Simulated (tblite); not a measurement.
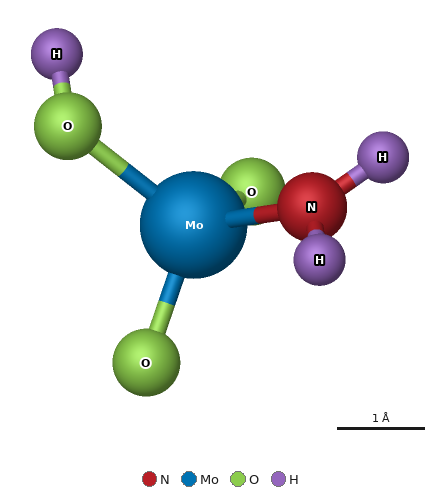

Fig. 1: The starting structure (ball-and-stick view, seen at a tilt). Sticks mark near contacts. Bond lengths as drawn: H–N 1.01 Å, H–O 0.96 Å, Mo–N 1.92 Å and Mo–O 1.68 to 1.88 Å.

**Geometry relaxation, with input and output: MoNH3O3 (part 1 of 3)**

System: MoNH3O3, SMILES [NH2][Mo](=[O])(=[O])[OH].
Method: GFN1-xTB, R-SCC (tblite 0.8.0).

The geometry comes from this level: PBE0-D4/def2-TZVP.

### Input file (job.py)
```python
import json
import numpy as np
from tblite.interface import Calculator
from tblite.interface import symbols_to_numbers
from scipy.optimize import minimize

symbols = list(map(str, np.loadtxt("input.xyz", skiprows=2, usecols=0, dtype=str, ndmin=1)))
numbers = np.array(symbols_to_numbers(symbols))
positions = np.loadtxt("input.xyz", skiprows=2, usecols=(1, 2, 3), ndmin=2) / 0.52917721

calc = Calculator("GFN1-xTB", numbers, positions, charge=0, uhf=0)
calc.set("verbosity", 0)
calc.set("accuracy", 0.01)
last, frames, energies, grads = [None], [], [], []

def fun(x):
    calc.update(x.reshape(-1, 3))
    last[0] = calc.singlepoint(last[0])
    return float(last[0].get('energy')), last[0].get('gradient').ravel()

def show(x):
    e, g = fun(x)
    frames.append(x.reshape(-1, 3).tolist())
    energies.append(e)
    grads.append(g.reshape(-1, 3).tolist())
    print(f"{len(energies) - 1:4d} {e:16.9f} {np.abs(g).max():12.3e} {np.linalg.norm(g):12.3e}")

print("step      energy/Eh       max grad     grad norm")
show(positions.ravel())
opt = minimize(fun, positions.ravel(), jac=True, method="BFGS", callback=show, options={"gtol": 3e-05, "maxiter": 500})
print("converged:", opt.success, "-", opt.message)
fun(opt.x)
wfn = last[0]
final = opt.x.reshape(-1, 3)
print("final geometry (angstrom)")
for s, p in zip(symbols, final * 0.529177210903):
    print(f"{s:<2} {p[0]:12.6f} {p[1]:12.6f} {p[2]:12.6f}")
print(f"E(total): {wfn.get('energy') * 627.5095:.8f} kcal/mol")
eps = np.atleast_2d(wfn.get("orbital-energies")) * 27.211386
occ = np.atleast_2d(wfn.get("orbital-occupations"))
filled = occ.sum(axis=0) if eps.shape[0] == 1 else occ[0]
homo = np.nonzero(filled > 0.5)[0].max()
print("  MO   occupation   energy/eV")
for i in range(max(0, homo - 4), min(eps.shape[1], homo + 5)):
    print(f"{i + 1:4d} {filled[i]:10.4f} {eps[0, i]:12.4f}")
mu = wfn.get("dipole") * 2.541746
print(f"dipole: {np.linalg.norm(mu):.4f} D, components " + " ".join(f"{c:.4f}" for c in mu))
q = wfn.get("charges")
print("Charges:", " ".join(f"{s}{i + 1}={c:+.4f}" for i, (s, c) in enumerate(zip(symbols, q))))
out = {k: np.asarray(wfn.get(k)).tolist() for k in ("energy", "gradient", "charges", "dipole", "orbital-energies", "orbital-occupations")}
out.update(symbols=symbols, positions=(positions * 0.529177210903).tolist(), final=final.tolist(), frames=frames, step_energies=energies, grads=grads, success=bool(opt.success))
json.dump(out, open("results.json", "w"))
```

### File input.xyz
```
8

N      0.344100     0.984300     0.964600
Mo     0.280600    -0.362500    -0.407200
O      1.545600    -1.435300    -0.146300
O      0.412600     0.407300    -1.894400
O     -1.337600    -1.314700    -0.318800
H      0.120100     1.954900     0.804600
H      0.796200     0.846500     1.856100
H     -2.069600    -1.137600    -0.914500
```

Run on 1 thread of Intel Xeon @ 2.70GHz, 189 GiB of memory available, shared host.

Launch command:
```bash
python job.py
```

### The program's output
```
step      energy/Eh       max grad     grad norm
   0    -21.121853626    2.725e-02    6.112e-02
   1    -21.124930651    2.481e-02    4.327e-02
   2    -21.128774005    1.433e-02    3.459e-02
   3    -21.129954548    9.898e-03    2.821e-02
   4    -21.130935642    1.048e-02    1.889e-02
   5    -21.131469582    1.044e-02    1.803e-02
   6    -21.132081013    7.560e-03    1.788e-02
   7    -21.132489098    6.982e-03    1.508e-02
   8    -21.132796255    5.241e-03    1.142e-02
   9    -21.132980397    5.990e-03    9.827e-03
  10    -21.133133955    4.628e-03    9.673e-03
  11    -21.133303228    5.507e-03    1.055e-02
  12    -21.133537477    7.078e-03    1.206e-02
  13    -21.133828621    6.067e-03    1.177e-02
  14    -21.134033487    4.044e-03    8.709e-03
  15    -21.134132764    3.204e-03    7.638e-03
  16    -21.134260309    3.531e-03    8.991e-03
  17    -21.134453941    5.675e-03    1.190e-02
  18    -21.134675221    5.959e-03    1.386e-02
  19    -21.134815090    5.307e-03    1.063e-02
  20    -21.134961213    7.948e-03    1.217e-02
  21    -21.135078721    4.773e-03    8.481e-03
  22    -21.135195889    2.981e-03    6.506e-03
  23    -21.135298200    2.463e-03    5.459e-03
  24    -21.135365697    1.259e-03    2.615e-03
  25    -21.135381103    1.267e-03    2.189e-03
  26    -21.135390374    9.954e-04    1.882e-03
  27    -21.135396605    2.446e-03    3.593e-03
  28    -21.135404257    7.888e-04    1.774e-03
  29    -21.135411796    6.762e-04    1.567e-03
  30    -21.135420845    1.004e-03    1.859e-03
  31    -21.135423998    8.706e-04    1.619e-03
  32    -21.135429174    5.731e-04    1.249e-03
  33    -21.135436153    5.405e-04    1.321e-03
  34    -21.135439853    4.997e-04    1.335e-03
  35    -21.135443089    4.371e-04    1.157e-03
  36    -21.135445508    4.271e-04    1.145e-03
  37    -21.135449512    5.298e-04    1.365e-03
  38    -21.135456253    8.563e-04    1.761e-03
  39    -21.135467133    1.127e-03    2.169e-03
  40    -21.135481615    1.124e-03    2.276e-03
  41    -21.135489394    7.120e-04    1.692e-03
  42    -21.135494436    5.063e-04    1.217e-03
  43    -21.135496702    4.369e-04    1.211e-03
  44    -21.135500449    6.669e-04    1.338e-03
  45    -21.135506339    8.912e-04    1.526e-03
  46    -21.135512936    8.201e-04    1.440e-03
  47    -21.135515879    4.351e-04    9.290e-04
  48    -21.135517133    2.644e-04    5.777e-04
  49    -21.135517664    2.910e-04    5.897e-04
  50    -21.135518537    3.082e-04    7.166e-04
  51    -21.135520008    3.946e-04    8.996e-04
  52    -21.135522402    4.733e-04    1.062e-03
  53    -21.135525682    4.244e-04    1.021e-03
  54    -21.135527369    3.201e-04    6.667e-04
  55    -21.135528086    1.122e-04    2.281e-04
  56    -21.135528196    5.981e-05    1.465e-04
  57    -21.135528230    6.423e-05    1.379e-04
  58    -21.135528277    6.679e-05    1.401e-04
  59    -21.135528350    7.938e-05    1.811e-04
  60    -21.135528465    1.086e-04    2.015e-04
  61    -21.135528621    1.211e-04    2.129e-04
  62    -21.135528722    7.256e-05    1.412e-04
  63    -21.135528767    4.112e-05    9.400e-05
  64    -21.135528782    5.492e-05    8.922e-05
  65    -21.135528799    5.149e-05    9.194e-05
  66    -21.135528825    4.619e-05    9.837e-05
  67    -21.135528866    4.166e-05    9.040e-05
  68    -21.135528898    2.873e-05    5.613e-05
converged: True - Optimization terminated successfully.
final geometry (angstrom)
N      0.340455     0.933505     0.891380
Mo     0.300392    -0.318220    -0.497109
O      1.445488    -1.441524    -0.086717
O      0.581262     0.563618    -1.870050
O     -1.316768    -1.011185    -0.492377
H      0.190973     1.925893     0.793301
H      0.689606     0.767594     1.822735
H     -2.139409    -1.476781    -0.617064
E(total): -13262.74517084 kcal/mol
  MO   occupation   energy/eV
  12     2.0000     -13.3631
  13     2.0000     -13.1048
  14     2.0000     -13.0541
  15     2.0000     -12.5598
  16     2.0000     -11.8447
  17     0.0000      -6.7105
  18     0.0000      -6.5814
  19     0.0000      -5.3213
  20     0.0000      -4.5870
dipole: 6.8997 D, components -5.5535 1.1106 3.9410
Charges: N1=-0.6717 Mo2=+1.9619 O3=-0.7151 O4=-0.7151 O5=-0.7271 H6=+0.2379 H7=+0.2379 H8=+0.3914
```

### Trajectory as extended XYZ (Å, eV, eV/Å), 57 of the 69 frames kept, from step=0 to step=68
```
8
Properties=species:S:1:pos:R:3:forces:R:3 step=0 energy=-574.75492
N     0.3441    0.9843    0.9646   -0.1517  -1.0675  -1.0468
Mo    0.2806   -0.3625   -0.4072    0.1532  -0.7140  -0.3766
O     1.5456   -1.4353   -0.1463   -0.8181   0.7198   0.1611
O     0.4126    0.4073   -1.8944   -0.4352  -0.3264   1.1591
O    -1.3376   -1.3147   -0.3188    1.3000   1.4012  -0.3253
H     0.1201    1.9549    0.8046    0.1319  -0.0049   0.2935
H     0.7962    0.8465    1.8561   -0.0609   0.3045  -0.0103
H    -2.0696   -1.1376   -0.9145   -0.1192  -0.3127   0.1452
8
Properties=species:S:1:pos:R:3:forces:R:3 step=1 energy=-574.83865
N     0.3425    0.9733    0.9538   -0.0492  -0.6191  -0.6097
Mo    0.2822   -0.3699   -0.4111   -0.2599  -0.3859  -0.0694
O     1.5372   -1.4279   -0.1446   -0.2672   0.2316   0.2621
O     0.4081    0.4039   -1.8825   -0.3740  -0.0867   0.6408
O    -1.3242   -1.3003   -0.3221    0.8890   1.2758  -0.4673
H     0.1215    1.9548    0.8076    0.1577  -0.3180   0.2399
H     0.7956    0.8496    1.8560   -0.1861   0.2429  -0.3000
H    -2.0708   -1.1408   -0.9130    0.0897  -0.3407   0.3037
8
Properties=species:S:1:pos:R:3:forces:R:3 step=2 energy=-574.94323
N     0.3403    0.9504    0.9313    0.0721   0.1374   0.1267
Mo    0.2764   -0.3844   -0.4153   -0.3182   0.1219   0.4421
O     1.5250   -1.4173   -0.1368    0.4584  -0.4302   0.3900
O     0.3956    0.3996   -1.8584   -0.2466   0.3758  -0.3271
O    -1.2928   -1.2582   -0.3364   -0.0502   0.7366  -0.4889
H     0.1264    1.9466    0.8157    0.1226  -0.6463   0.0439
H     0.7904    0.8579    1.8481   -0.2764   0.0289  -0.5838
H    -2.0693   -1.1517   -0.9042    0.2384  -0.3242   0.3970
8
Properties=species:S:1:pos:R:3:forces:R:3 step=4 energy=-575.00205
N     0.3404    0.9387    0.9199    0.0153   0.0452   0.0824
Mo    0.2740   -0.3885   -0.4078    0.5388   0.2771  -0.0272
O     1.5284   -1.4216   -0.1191    0.1854  -0.2131   0.2812
O     0.3792    0.4082   -1.8508   -0.1279   0.2457  -0.1397
O    -1.2769   -1.2106   -0.3578   -0.2083   0.1598   0.0416
H     0.1322    1.9235    0.8208   -0.0697  -0.1119  -0.1556
H     0.7799    0.8625    1.8274    0.0007  -0.1661  -0.0597
H    -2.0652   -1.1692   -0.8885   -0.3343  -0.2365  -0.0230
8
Properties=species:S:1:pos:R:3:forces:R:3 step=5 energy=-575.01658
N     0.3408    0.9365    0.9184   -0.0034  -0.0796  -0.0377
Mo    0.2818   -0.3851   -0.4057    0.5366   0.1162  -0.2239
O     1.5327   -1.4265   -0.1095    0.0332  -0.0584   0.2119
O     0.3725    0.4147   -1.8513   -0.0540   0.1696  -0.0092
O    -1.2762   -1.1948   -0.3634   -0.0937   0.1201   0.1368
H     0.1328    1.9149    0.8197   -0.1373   0.1449  -0.1890
H     0.7768    0.8611    1.8204    0.1175  -0.1966   0.1924
H    -2.0692   -1.1779   -0.8844   -0.3987  -0.2163  -0.0814
8
Properties=species:S:1:pos:R:3:forces:R:3 step=6 energy=-575.03322
N     0.3413    0.9322    0.9155    0.0210  -0.1023  -0.0738
Mo    0.2979   -0.3798   -0.4064    0.3006  -0.1475  -0.3887
O     1.5389   -1.4339   -0.0939   -0.1002   0.1053   0.1140
O     0.3632    0.4259   -1.8521    0.0757   0.1084   0.0748
O    -1.2760   -1.1712   -0.3694   -0.0625   0.1049   0.1100
H     0.1315    1.9059    0.8156   -0.1856   0.3192  -0.1985
H     0.7745    0.8566    1.8140    0.1907  -0.2059   0.3689
H    -2.0793   -1.1927   -0.8793   -0.2397  -0.1822  -0.0067
8
Properties=species:S:1:pos:R:3:forces:R:3 step=7 energy=-575.04432
N     0.3423    0.9290    0.9137    0.0709  -0.0343  -0.0290
Mo    0.3120   -0.3777   -0.4113   -0.0260  -0.2555  -0.3590
O     1.5431   -1.4386   -0.0811   -0.1167   0.1542   0.0476
O     0.3579    0.4359   -1.8529    0.1759   0.0898   0.0623
O    -1.2780   -1.1534   -0.3728   -0.0222   0.1049   0.0475
H     0.1283    1.9028    0.8100   -0.1664   0.2563  -0.1623
H     0.7751    0.8505    1.8136    0.1535  -0.1723   0.3142
H    -2.0886   -1.2056   -0.8751   -0.0690  -0.1432   0.0787
8
Properties=species:S:1:pos:R:3:forces:R:3 step=8 energy=-575.05268
N     0.3443    0.9273    0.9130    0.1131   0.0311   0.0102
Mo    0.3215   -0.3789   -0.4193   -0.2695  -0.1926  -0.1683
O     1.5455   -1.4406   -0.0711   -0.0839   0.1361   0.0009
O     0.3568    0.4448   -1.8538    0.2377   0.0914  -0.0042
O    -1.2807   -1.1397   -0.3745   -0.0123   0.0866  -0.0212
H     0.1235    1.9035    0.8034   -0.1036   0.0662  -0.0966
H     0.7774    0.8434    1.8172    0.0600  -0.1104   0.1328
H    -2.0962   -1.2170   -0.8709    0.0585  -0.1083   0.1464
8
Properties=species:S:1:pos:R:3:forces:R:3 step=10 energy=-575.06187
N     0.3506    0.9269    0.9125    0.0977   0.0302  -0.0004
Mo    0.3210   -0.3844   -0.4313   -0.1988   0.1396   0.1207
O     1.5442   -1.4374   -0.0621   -0.0482   0.0636  -0.0398
O     0.3656    0.4565   -1.8549    0.2380   0.0548  -0.0435
O    -1.2842   -1.1250   -0.3764   -0.0605   0.0084  -0.0483
H     0.1157    1.9050    0.7940    0.0047  -0.1891   0.0052
H     0.7812    0.8330    1.8240   -0.0627  -0.0118  -0.1346
H    -2.1021   -1.2317   -0.8617    0.0298  -0.0958   0.1407
8
Properties=species:S:1:pos:R:3:forces:R:3 step=11 energy=-575.06648
N     0.3559    0.9263    0.9113    0.0515  -0.0102  -0.0314
Mo    0.3170   -0.3853   -0.4360   -0.0233   0.2832   0.1721
O     1.5418   -1.4336   -0.0580   -0.0653   0.0434  -0.0614
O     0.3750    0.4637   -1.8553    0.2156   0.0131  -0.0157
O    -1.2862   -1.1157   -0.3786   -0.0851  -0.0392  -0.0264
H     0.1115    1.9023    0.7891    0.0393  -0.2146   0.0446
H     0.7820    0.8272    1.8253   -0.0792   0.0268  -0.1831
H    -2.1049   -1.2419   -0.8538   -0.0536  -0.1024   0.1013
8
Properties=species:S:1:pos:R:3:forces:R:3 step=12 energy=-575.07285
N     0.3641    0.9244    0.9085   -0.0209  -0.0586  -0.0657
Mo    0.3123   -0.3828   -0.4409    0.1811   0.3640   0.1635
O     1.5372   -1.4276   -0.0518   -0.0955   0.0249  -0.0899
O     0.3909    0.4748   -1.8557    0.1831  -0.0360   0.0250
O    -1.2900   -1.1008   -0.3825   -0.1140  -0.0855  -0.0107
H     0.1058    1.8953    0.7825    0.0631  -0.1659   0.0853
H     0.7823    0.8189    1.8246   -0.0673   0.0651  -0.1739
H    -2.1106   -1.2593   -0.8406   -0.1296  -0.1080   0.0664
8
Properties=species:S:1:pos:R:3:forces:R:3 step=13 energy=-575.08077
N     0.3750    0.9211    0.9037   -0.1073  -0.0806  -0.0713
Mo    0.3082   -0.3749   -0.4458    0.2929   0.3120   0.0720
O     1.5297   -1.4191   -0.0445   -0.1065  -0.0145  -0.1125
O     0.4152    0.4897   -1.8559    0.1392  -0.0737   0.0584
O    -1.2967   -1.0810   -0.3884   -0.1068  -0.0984  -0.0225
H     0.0989    1.8836    0.7746    0.0703  -0.0405   0.1239
H     0.7817    0.8085    1.8214   -0.0288   0.0986  -0.1044
H    -2.1200   -1.2850   -0.8212   -0.1531  -0.1029   0.0563
8
Properties=species:S:1:pos:R:3:forces:R:3 step=15 energy=-575.08905
N     0.3836    0.9165    0.8976   -0.1647   0.0006   0.0319
Mo    0.3074   -0.3588   -0.4495    0.0749  -0.0426  -0.0835
O     1.5178   -1.4103   -0.0418   -0.0297  -0.1077  -0.0875
O     0.4495    0.5039   -1.8555    0.0907  -0.0099  -0.0255
O    -1.3067   -1.0635   -0.3962    0.0637  -0.0067  -0.0534
H     0.0934    1.8707    0.7706    0.0417   0.1533   0.1278
H     0.7805    0.8006    1.8152    0.0339   0.0955   0.0261
H    -2.1335   -1.3163   -0.7964   -0.1105  -0.0824   0.0640
8
Properties=species:S:1:pos:R:3:forces:R:3 step=16 energy=-575.09252
N     0.3813    0.9157    0.8970   -0.1532   0.0600   0.0879
Mo    0.3087   -0.3532   -0.4509   -0.0891  -0.1816  -0.1129
O     1.5131   -1.4103   -0.0456    0.0287  -0.1461  -0.0556
O     0.4628    0.5059   -1.8561    0.0763   0.0388  -0.0818
O    -1.3088   -1.0624   -0.3992    0.0951   0.0334  -0.0896
H     0.0938    1.8706    0.7741    0.0271   0.1815   0.1060
H     0.7806    0.8022    1.8132    0.0462   0.0719   0.0547
H    -2.1394   -1.3256   -0.7884   -0.0312  -0.0580   0.0913
8
Properties=species:S:1:pos:R:3:forces:R:3 step=17 energy=-575.09779
N     0.3742    0.9161    0.8982   -0.1200   0.1207   0.1348
Mo    0.3094   -0.3472   -0.4539   -0.2587  -0.2918  -0.1183
O     1.5065   -1.4131   -0.0545    0.0875  -0.1724  -0.0095
O     0.4831    0.5072   -1.8583    0.0451   0.0823  -0.1190
O    -1.3107   -1.0648   -0.4039    0.1261   0.0909  -0.1332
H     0.0958    1.8748    0.7822    0.0130   0.1700   0.0672
H     0.7816    0.8070    1.8115    0.0457   0.0317   0.0596
H    -2.1478   -1.3371   -0.7770    0.0613  -0.0314   0.1183
```

Time and hardware: the tblite run behind this (8 atoms in its input) took 1.7 s of wall time on one thread of Intel Xeon at 2.7 GHz. The machine was shared with other jobs.
